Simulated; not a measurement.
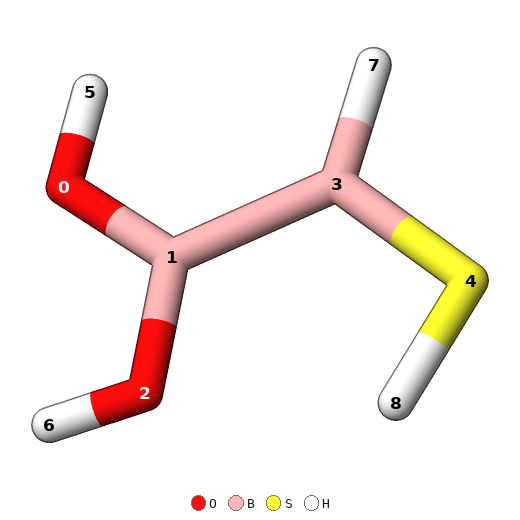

The structure as it stands in the input. Atoms are numbered from 0, in the order of the input.

Input:

```yaml
crystal:
  periodic: [false, false, false]
  atoms:
    - {symbol: O, position_ang: [0.840192, 1.465950, 0.875532]}
    - {symbol: B, position_ang: [0.348147, 0.275360, 0.413967]}
    - {symbol: O, position_ang: [0.700917, -0.849418, 1.098741]}
    - {symbol: B, position_ang: [-0.668250, 0.123251, -0.952865]}
    - {symbol: S, position_ang: [-1.254014, -1.450919, -1.484000]}
    - {symbol: H, position_ang: [0.555043, 2.215845, 0.350475]}
    - {symbol: H, position_ang: [1.273252, -0.658732, 1.849486]}
    - {symbol: H, position_ang: [-1.046859, 1.036321, -1.630295]}
    - {symbol: H, position_ang: [-0.659927, -2.204058, -0.538242]}
basis:
  gaussian: {orbitals: "6-31G*"}
hamiltonian: {xc: {name: PBE}, dispersion: d3bjatm}
md: {timestep: 0.5 fs, n_steps: 30, ensemble: nvt_langevin, temperature: 700, initial_velocities: maxwell_boltzmann, friction: 0.01, seed: 204}
```

Command:

```sh
dft run in.yaml --threads 2 --pin off --events-out ev --progress --plain --max-ram 4352MiB
```

Output (its end):

```
mean field -16337.65429745 eV, -600.3977213715 hartree, gradient 1.2e-5 eV, S^2 0.000000; 1 other end points of the search recorded, 0 dependent functions left out
the calculation of the forces begins
reference -16337.65432616 eV, -600.3977224266 hartree; 23, 23 occupied and 64, 64 virtual orbitals, 946 factors
md step    30: t =    15.00 fs  T =   402.2 K  F+E_penalty+E_count = -16337.82949070 eV  E_kin = 0.467950 eV  (28 SCF iters, 3 dispersion substeps)
Total energy: -16337.82951942 eV, -600.4041606600 hartree
Atom 0 at     0.847621     1.439218     0.904963 Å, force    -0.862935     1.203867    -0.727167 eV/Å
Atom 1 at     0.422827     0.252273     0.345759 Å, force     0.083415    -1.065500     0.531968 eV/Å
Atom 2 at     0.666017    -0.910535     1.132041 Å, force    -0.251263     1.448228    -0.806566 eV/Å
Atom 3 at    -0.543546     0.239410    -1.069431 Å, force    -0.359233    -2.466706     0.978750 eV/Å
Atom 4 at    -1.278492    -1.464220    -1.436154 Å, force     0.824896     1.630415     0.384878 eV/Å
Atom 5 at     0.379620     2.158199     0.367872 Å, force     0.943039    -0.778560     0.809981 eV/Å
Atom 6 at     0.927513    -0.504667     1.988100 Å, force     0.222851    -0.429611     0.148374 eV/Å
Atom 7 at    -0.948029     1.238001    -1.519971 Å, force    -0.373619     0.542365    -0.953183 eV/Å
Atom 8 at    -0.577691    -2.012074    -0.384204 Å, force    -0.227152    -0.084497    -0.367035 eV/Å
Dipole moment:     0.060793     0.324776     0.193937 e Å
```

The run converged.

Time and hardware: the run behind this (9 atoms in its input) took 37 s of wall time on 2 threads of Arm Neoverse V2. The host was shared, so the time is rough. The program was a development build.
